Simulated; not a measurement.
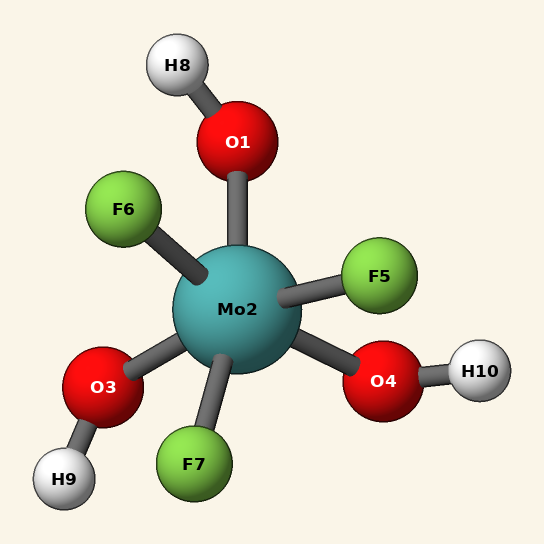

The questions are on Mulliken charges. The species is neutral and a spin singlet. The computed structure is the end point of a PBE0-D4/def2-TZVP optimisation. No frequency run is at hand to confirm it as a minimum. Method: RKS r2SCAN-D4/def2-TZVPP, core potentials on Mo.

Question: Which atom carries the highest charge (most positive or least negative)?

Answer: Mo2 (1.64 e).

Question: And the lowest?

Answer: O1, O3, O4 (−0.42 e).

List the Mulliken charges.

| atom | value (e) |
| --- | --- |
| O1 | −0.42 |
| Mo2 | 1.64 |
| O3 | −0.42 |
| O4 | −0.42 |
| F5 | −0.37 |
| F6 | −0.37 |
| F7 | −0.37 |
| H8 | 0.24 |
| H9 | 0.24 |
| H10 | 0.24 |

Mulliken values depend strongly on the basis set and can even reverse the polarity of a bond.

Run time: the r2SCAN-D4/def2-TZVPP single point behind this (10 atoms in its input) took 6.5 s (wall time) on one NVIDIA H100 GPU, with 2 threads of AMD EPYC 7R13. The host and GPU were shared with other jobs. The program was a development build.
